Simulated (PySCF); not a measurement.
# CuBr₃: ligand-field states

What do calculations give for the ligand-field states of CuBr₃?

Computed with PySCF 2.14.0 and routines of our own; the level stands in each step. Atoms count from 0.

## (1) The starting structure

4 atoms, charge 0, states of the metal's open shell are computed; geometry from: model geometry, bond lengths from ionic radii.

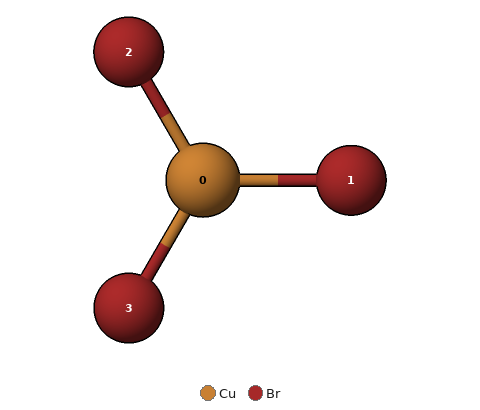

The starting geometry (copper orange, bromine red); sticks join atoms by distance alone.

## (2) Ligand-field states: state-averaged CASSCF

The job: settings as JSON, then the geometry in Å.

```
{"job": {"kind": "lf", "basis": {"metal": "x2c-TZVPall", "ligand": "x2c-SVPall"}, "nevpt": true}, "charge": 0, "metal": "Cu", "open_shell": "d8"}
Cu     0.000000     0.000000     0.000000
Br     2.220000     0.000000     0.000000
Br    -1.110000     1.922576     0.000000
Br    -1.110000    -1.922576     0.000000
```

Level: state-averaged CASSCF of the metal d shell, SC-NEVPT2 on the averaged canonical orbitals, state-interaction spin-orbit coupling.

Run with:

```console
> OMP_NUM_THREADS=1 python lf_run.py task.json out
```

This one command runs all jobs of the session in turn.

The program printed:

```text
basis functions 144, electrons 134, active (8e, 5o)
stage 1: DIIS on the effective Fock matrix, level shift 0.30
cycle   1  E = -9464.3266435840  dE = -9.464e+03  max|g| = 1.108e+00
cycle   2  E = -9464.8205228600  dE = -4.939e-01  max|g| = 6.448e-01
cycle   3  E = -9464.8803639918  dE = -5.984e-02  max|g| = 1.632e-01
cycle   4  E = -9464.8809418442  dE = -5.779e-04  max|g| = 9.245e-02
cycle   5  E = -9464.8700216551  dE =  1.092e-02  max|g| = 1.088e-01
cycle   6  E = -9464.8999901477  dE = -2.997e-02  max|g| = 4.033e-02
cycle   7  E = -9464.8410203290  dE =  5.897e-02  max|g| = 2.164e-01
cycle   8  E = -9464.9093525706  dE = -6.833e-02  max|g| = 6.151e-02
cycle   9  E = -9464.8161944969  dE =  9.316e-02  max|g| = 2.871e-01
cycle  10  E = -9464.9266228423  dE = -1.104e-01  max|g| = 5.715e-02
cycle  11  E = -9464.8430495843  dE =  8.357e-02  max|g| = 2.196e-01
cycle  12  E = -9464.8365254930  dE =  6.524e-03  max|g| = 3.823e-01
cycle  13  E = -9464.7939803871  dE =  4.255e-02  max|g| = 4.922e-01
cycle  14  E = -9464.8146054497  dE = -2.063e-02  max|g| = 5.046e-01
cycle  15  E = -9464.7343990161  dE =  8.021e-02  max|g| = 6.448e-01
stage 2: quasi-Newton rotations from the point of smallest gradient
cycle  17  E = -9464.9415053855  dE = -4.152e-02  max|g| = 1.335e-01
cycle  18  E = -9465.0111119163  dE = -6.961e-02  max|g| = 6.739e-02
cycle  19  E = -9465.0290123561  dE = -1.790e-02  max|g| = 1.765e-01
cycle  21  E = -9465.0374770327  dE = -8.465e-03  max|g| = 2.371e-01
cycle  22  E = -9465.0586820778  dE = -2.121e-02  max|g| = 4.025e-02
cycle  23  E = -9465.0613442916  dE = -2.662e-03  max|g| = 1.793e-02
cycle  24  E = -9465.0622143288  dE = -8.700e-04  max|g| = 8.833e-03
cycle  25  E = -9465.0631326085  dE = -9.183e-04  max|g| = 2.783e-03
cycle  26  E = -9465.0632336621  dE = -1.011e-04  max|g| = 2.909e-03
cycle  27  E = -9465.0632733958  dE = -3.973e-05  max|g| = 1.373e-03
cycle  28  E = -9465.0632794991  dE = -6.103e-06  max|g| = 5.106e-04
cycle  29  E = -9465.0632803014  dE = -8.023e-07  max|g| = 1.817e-04
cycle  30  E = -9465.0632803896  dE = -8.822e-08  max|g| = 6.183e-05
cycle  31  E = -9465.0632804067  dE = -1.703e-08  max|g| = 3.955e-05
cycle  32  E = -9465.0632804107  dE = -3.996e-09  max|g| = 1.418e-05
cycle  33  E = -9465.0632804114  dE = -7.440e-10  max|g| = 3.717e-06
converged average energy = -9465.0632804114

 mult deg   label        CASSCF/cm-1   NEVPT2/cm-1
   3   1   3A2'                0.0           0.0
   1   2   1E'              7155.8        4232.2
   3   1   3A2''            1632.7        6104.1
   1   1   1A1'             7490.7        6164.9
   3   1   3A1''             726.3        6232.4
   3   2   3E''             2912.5       10633.9
   1   2   1E''            10880.2       14632.5
   1   1   1A1''           15029.0       18246.4
   1   1   1A2''           16278.0       18512.4
   3   1   3A2'            12513.3       20346.9
   3   2   3E'               130.3       22760.5
   1   2   1E'             13730.9       31186.8
   1   2   1E'             24482.3       31838.2
   3   2   3E''            23135.8       40212.4
   1   1   1A1'            33885.5       45663.4
   1   2   1E''            30406.0       47269.1
   1   1   1A1'            54373.7       63627.3

spin-orbit levels / cm-1
      0.00  x1  3A2' 0.99
     38.13  x2  3A2' 1.00
   4115.15  x2  1E' 0.90 3A1'' 0.05 3A2'' 0.05
   5946.60  x2  3A2'' 0.55 3A1'' 0.35 1E' 0.10
   6154.64  x1  3A2'' 1.00
   6185.78  x1  1A1' 0.98
   6282.82  x1  3A1'' 1.00
   6676.93  x2  3A1'' 0.60 3A2'' 0.40
  10577.86  x1  3E'' 1.00
  10652.00  x2  3E'' 0.99
  10658.26  x1  3E'' 0.98
  10784.75  x2  3E'' 1.00
  14628.11  x2  1E'' 0.98
  18252.26  x1  1A1'' 0.98
  18514.00  x1  1A2'' 0.98
  20421.32  x1  3A2' 1.00
  20479.33  x2  3A2' 0.99
  22778.13  x1  3E' 0.98
  22782.50  x1  3E' 0.98
  22880.93  x2  3E' 1.00
  23046.29  x2  3E' 0.99
  31218.30  x2  1E' 0.99
  31888.78  x2  1E' 0.99
  40117.87  x2  3E'' 0.99
  40283.96  x2  3E'' 1.00
  40477.96  x1  3E'' 0.99
  40549.25  x1  3E'' 1.00
  45762.90  x1  1A1' 1.00
  47363.11  x2  1E'' 1.00
  63778.38  x1  1A1' 1.00
```

Run time: 17 s. Hardware: 1 thread of Arm Neoverse V1, shared host; peak memory 0.35 GiB.

Warnings kept with the result: strongly covalent, metal-shell active space is small for this complex.

Key values:

```tsv
quantity	value
spin-orbit constant ζ	481 cm⁻¹
```

Powder susceptibility:

```tsv
T (K)	χT (cm³ K/mol)	μ(eff)
2	0.083	0.81
5	0.208	1.29
10	0.414	1.82
20	0.746	2.44
30	0.914	2.70
50	1.031	2.87
75	1.072	2.93
100	1.086	2.95
150	1.097	2.96
200	1.102	2.97
250	1.106	2.97
300	1.109	2.98
```

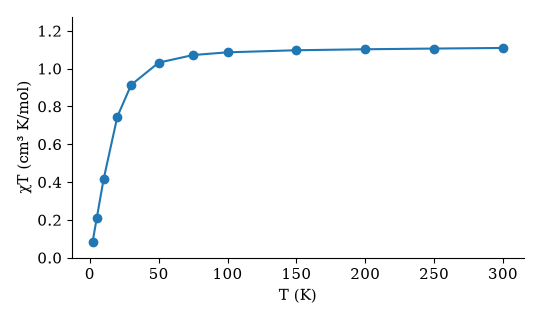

χT against temperature.

## (3) Ligand-field states: state-averaged CASSCF (pyramidal angle at 95°)

The job: settings as JSON, then the geometry in Å.

```
{"job": {"kind": "lf", "basis": {"metal": "x2c-TZVPall", "ligand": "x2c-SVPall"}, "nevpt": true, "reuse": true}, "charge": 0, "metal": "Cu", "open_shell": "d8"}
Cu     0.000000     0.000000     0.000000
Br     2.211552     0.000000    -0.193486
Br    -1.105776     1.915260    -0.193486
Br    -1.105776    -1.915260    -0.193486
```

Level: state-averaged CASSCF of the metal d shell, SC-NEVPT2 on the averaged canonical orbitals, state-interaction spin-orbit coupling.

The program printed:

```text
basis functions 144, electrons 134, active (8e, 5o)
start from the orbitals of the previous structure
stage 1: DIIS on the effective Fock matrix, level shift 0.30
cycle   1  E = -9464.2095296833  dE = -9.464e+03  max|g| = 1.505e+00
cycle   2  E = -9464.8941324101  dE = -6.846e-01  max|g| = 3.423e-01
cycle   3  E = -9465.0215482253  dE = -1.274e-01  max|g| = 1.340e-01
cycle   4  E = -9464.9507535753  dE =  7.079e-02  max|g| = 2.304e-01
cycle   5  E = -9464.9215488786  dE =  2.920e-02  max|g| = 2.617e-01
cycle   6  E = -9464.9541076422  dE = -3.256e-02  max|g| = 2.076e-01
cycle   7  E = -9464.9407021424  dE =  1.341e-02  max|g| = 2.368e-01
cycle   8  E = -9464.9320088611  dE =  8.693e-03  max|g| = 2.852e-01
cycle   9  E = -9464.8666983495  dE =  6.531e-02  max|g| = 4.463e-01
cycle  10  E = -9464.8362803485  dE =  3.042e-02  max|g| = 5.112e-01
cycle  11  E = -9464.7917652989  dE =  4.452e-02  max|g| = 5.710e-01
cycle  12  E = -9464.7348579941  dE =  5.691e-02  max|g| = 6.312e-01
cycle  13  E = -9464.7361685338  dE = -1.311e-03  max|g| = 6.140e-01
cycle  14  E = -9464.7396370414  dE = -3.469e-03  max|g| = 6.117e-01
cycle  15  E = -9464.7343761256  dE =  5.261e-03  max|g| = 6.074e-01
stage 2: quasi-Newton rotations from the point of smallest gradient
cycle  17  E = -9465.0380818513  dE = -1.653e-02  max|g| = 1.991e-01
cycle  18  E = -9465.0574641761  dE = -1.938e-02  max|g| = 4.309e-02
cycle  19  E = -9465.0606795650  dE = -3.215e-03  max|g| = 6.639e-03
cycle  20  E = -9465.0614924076  dE = -8.128e-04  max|g| = 7.504e-03
cycle  21  E = -9465.0617278574  dE = -2.354e-04  max|g| = 5.425e-03
cycle  22  E = -9465.0617785404  dE = -5.068e-05  max|g| = 1.352e-03
cycle  23  E = -9465.0617917938  dE = -1.325e-05  max|g| = 6.121e-04
cycle  24  E = -9465.0617975472  dE = -5.753e-06  max|g| = 8.087e-04
cycle  25  E = -9465.0618008226  dE = -3.275e-06  max|g| = 4.227e-04
cycle  26  E = -9465.0618024718  dE = -1.649e-06  max|g| = 2.851e-04
cycle  27  E = -9465.0618032811  dE = -8.093e-07  max|g| = 2.404e-04
cycle  28  E = -9465.0618034971  dE = -2.160e-07  max|g| = 9.814e-05
cycle  29  E = -9465.0618035525  dE = -5.534e-08  max|g| = 4.172e-05
cycle  30  E = -9465.0618035672  dE = -1.476e-08  max|g| = 3.386e-05
cycle  31  E = -9465.0618035712  dE = -3.918e-09  max|g| = 1.490e-05
cycle  32  E = -9465.0618035719  dE = -7.167e-10  max|g| = 5.586e-06
converged average energy = -9465.0618035719

 mult deg   label        CASSCF/cm-1   NEVPT2/cm-1
   3   1   3A2                 0.0           0.0
   1   2   1E               7709.7        4362.7
   3   1   3A1              2513.6        6500.9
   1   1   1A1              8248.2        6666.3
   3   1   3A2              2542.6        7210.3
   3   2   3E               3840.2       11355.1
   1   2   1E              11851.2       15151.4
   1   1   1A2             15705.9       18422.4
   1   1   1A1             16980.6       18470.3
   3   1   3A2             13165.4       20412.1
   3   2   3E               1066.1       22494.8
   1   2   1E              14452.9       31072.0
   1   2   1E              25107.5       31782.2
   3   2   3E              23758.0       39925.5
   1   1   1A1             34408.3       45061.1
   1   2   1E              31042.4       46973.0
   1   1   1A1             54733.7       61948.5

spin-orbit levels / cm-1
      0.00  x2  3A2 0.99
      4.67  x1  3A2 1.00
   4306.09  x2  1E 0.95
   6504.36  x2  3A1 0.86 3A2 0.10 1E 0.04
   6526.50  x1  3A1 1.00
   6612.88  x1  1A1 0.91 3A2 0.08
   7227.21  x1  3A2 0.90 1A1 0.08
   7351.62  x2  3A2 0.88 3A1 0.11
  11268.51  x1  3E 1.00
  11374.69  x2  3E 0.98
  11378.17  x1  3E 0.97
  11485.37  x2  3E 1.00
  15119.38  x2  1E 0.98
  18400.80  x1  1A2 0.98
  18450.53  x1  1A1 0.98
  20457.00  x1  3A2 0.99
  20516.78  x2  3A2 0.98
  22511.52  x1  3E 0.98
  22516.41  x1  3E 0.98
  22595.95  x2  3E 0.99
  22740.47  x2  3E 0.99
  31079.27  x2  1E 0.99
  31809.04  x2  1E 0.99
  39817.87  x2  3E 0.99
  39976.19  x2  3E 1.00
  40151.81  x1  3E 0.99
  40226.10  x1  3E 1.00
  45136.25  x1  1A1 1.00
  47042.27  x2  1E 1.00
  62078.35  x1  1A1 1.00
```

It took 15 s on 1 thread of Arm Neoverse V1, shared host; peak memory 0.37 GiB.

Warnings kept with the result: strongly covalent, metal-shell active space is small for this complex.

From this job:

```tsv
quantity	value
spin-orbit constant ζ	471 cm⁻¹
```

Powder susceptibility:

```tsv
T (K)	χT (cm³ K/mol)	μ(eff)
2	0.843	2.60
20	1.079	2.94
100	1.089	2.95
300	1.102	2.97
```

## (4) Ligand-field states: state-averaged CASSCF (pyramidal angle at 100°)

The job: settings as JSON, then the geometry in Å.

```
{"job": {"kind": "lf", "basis": {"metal": "x2c-TZVPall", "ligand": "x2c-SVPall"}, "nevpt": true, "reuse": true}, "charge": 0, "metal": "Cu", "open_shell": "d8"}
Cu     0.000000     0.000000     0.000000
Br     2.186273     0.000000    -0.385499
Br    -1.093137     1.893368    -0.385499
Br    -1.093137    -1.893368    -0.385499
```

Level: state-averaged CASSCF of the metal d shell, SC-NEVPT2 on the averaged canonical orbitals, state-interaction spin-orbit coupling.

The program printed:

```text
basis functions 144, electrons 134, active (8e, 5o)
start from the orbitals of the previous structure
stage 1: DIIS on the effective Fock matrix, level shift 0.30
cycle   1  E = -9464.2112324764  dE = -9.464e+03  max|g| = 1.332e+00
cycle   2  E = -9464.8630902210  dE = -6.519e-01  max|g| = 3.500e-01
cycle   3  E = -9464.9042460829  dE = -4.116e-02  max|g| = 4.773e-01
cycle   4  E = -9465.0049764208  dE = -1.007e-01  max|g| = 1.170e-01
cycle   5  E = -9465.0170816531  dE = -1.211e-02  max|g| = 1.481e-01
cycle   6  E = -9465.0113743890  dE =  5.707e-03  max|g| = 1.653e-01
cycle   7  E = -9465.0137194721  dE = -2.345e-03  max|g| = 1.499e-01
cycle   8  E = -9465.0248762317  dE = -1.116e-02  max|g| = 6.941e-02
cycle   9  E = -9465.0301354835  dE = -5.259e-03  max|g| = 6.502e-02
cycle  10  E = -9465.0329704094  dE = -2.835e-03  max|g| = 7.113e-02
cycle  11  E = -9465.0368775890  dE = -3.907e-03  max|g| = 6.736e-02
cycle  12  E = -9465.0404758249  dE = -3.598e-03  max|g| = 7.930e-02
cycle  13  E = -9465.0457648250  dE = -5.289e-03  max|g| = 6.074e-02
cycle  14  E = -9465.0446343234  dE =  1.131e-03  max|g| = 6.953e-02
cycle  15  E = -9465.0432600671  dE =  1.374e-03  max|g| = 7.457e-02
stage 2: quasi-Newton rotations from the point of smallest gradient
cycle  18  E = -9465.0482995914  dE = -2.535e-03  max|g| = 2.440e-02
cycle  19  E = -9465.0506462834  dE = -2.347e-03  max|g| = 1.083e-02
cycle  20  E = -9465.0528358771  dE = -2.190e-03  max|g| = 1.772e-02
cycle  21  E = -9465.0536940273  dE = -8.582e-04  max|g| = 1.404e-02
cycle  22  E = -9465.0549022618  dE = -1.208e-03  max|g| = 1.439e-02
cycle  23  E = -9465.0556445396  dE = -7.423e-04  max|g| = 1.472e-02
cycle  24  E = -9465.0564930040  dE = -8.485e-04  max|g| = 1.473e-02
cycle  25  E = -9465.0569548976  dE = -4.619e-04  max|g| = 7.921e-03
cycle  26  E = -9465.0572458445  dE = -2.909e-04  max|g| = 4.128e-03
cycle  27  E = -9465.0573042019  dE = -5.836e-05  max|g| = 3.297e-03
cycle  28  E = -9465.0573307785  dE = -2.658e-05  max|g| = 8.466e-04
cycle  29  E = -9465.0573336421  dE = -2.864e-06  max|g| = 4.656e-04
cycle  30  E = -9465.0573348236  dE = -1.182e-06  max|g| = 3.501e-04
cycle  31  E = -9465.0573350419  dE = -2.183e-07  max|g| = 1.948e-04
cycle  32  E = -9465.0573351240  dE = -8.209e-08  max|g| = 6.596e-05
cycle  33  E = -9465.0573351319  dE = -7.956e-09  max|g| = 4.248e-05
cycle  34  E = -9465.0573351359  dE = -3.942e-09  max|g| = 2.223e-05
cycle  35  E = -9465.0573351366  dE = -7.221e-10  max|g| = 7.922e-06
converged average energy = -9465.0573351366

 mult deg   label        CASSCF/cm-1   NEVPT2/cm-1
   3   1   3A2                 0.0           0.0
   1   2   1E               7957.9        5657.4
   3   1   3A1              3701.6        8496.7
   1   1   1A1              9019.2        8932.5
   3   1   3A2              5040.1       11674.0
   3   2   3E               5191.7       14383.2
   1   2   1E              13170.8       17363.0
   1   1   1A1             17621.9       19148.2
   1   1   1A2             16233.1       19710.5
   3   1   3A2             13652.4       21405.5
   3   2   3E               2381.0       22431.5
   1   2   1E              15123.1       31461.2
   1   2   1E              25524.0       32366.9
   3   2   3E              24139.7       39807.4
   1   1   1A1             34491.0       44008.0
   1   2   1E              31494.3       46793.3
   1   1   1A1             54321.0       58644.7

spin-orbit levels / cm-1
      0.00  x2  3A2 1.00
      4.86  x1  3A2 1.00
   5632.43  x2  1E 0.98
   8505.82  x1  3A1 1.00
   8532.32  x2  3A1 0.98
   8913.80  x1  1A1 0.99
  11578.89  x1  3A2 0.95 3E 0.05
  11661.05  x2  3A2 0.97
  14263.13  x1  3E 1.00
  14392.49  x1  3E 0.94 3A2 0.05
  14414.27  x2  3E 0.97
  14499.17  x2  3E 0.99
  17313.71  x2  1E 0.97
  19126.73  x1  1A1 0.98
  19658.20  x1  1A2 0.97 3E 0.03
  21393.33  x1  3A2 0.94 3E 0.05
  21471.73  x2  3A2 0.96
  22510.71  x1  3E 0.97 1A2 0.03
  22542.94  x1  3E 0.93 3A2 0.05
  22545.95  x2  3E 0.98
  22623.97  x2  3E 0.97
  31457.24  x2  1E 0.99
  32381.73  x2  1E 0.99
  39719.29  x2  3E 0.99
  39853.20  x2  3E 1.00
  39973.93  x1  3E 0.99
  40054.83  x1  3E 1.00
  44068.23  x1  1A1 1.00
  46846.36  x2  1E 1.00
  58766.58  x1  1A1 1.00
```

It took 16 s on 1 thread of Arm Neoverse V1, shared host; peak memory 0.37 GiB.

Warnings kept with the result: strongly covalent, metal-shell active space is small for this complex.

Key values:

```tsv
quantity	value
spin-orbit constant ζ	439 cm⁻¹
```

Powder susceptibility:

```tsv
T (K)	χT (cm³ K/mol)	μ(eff)
2	0.820	2.56
20	1.056	2.91
100	1.065	2.92
300	1.074	2.93
```

(Continued in part 2 of 2.)
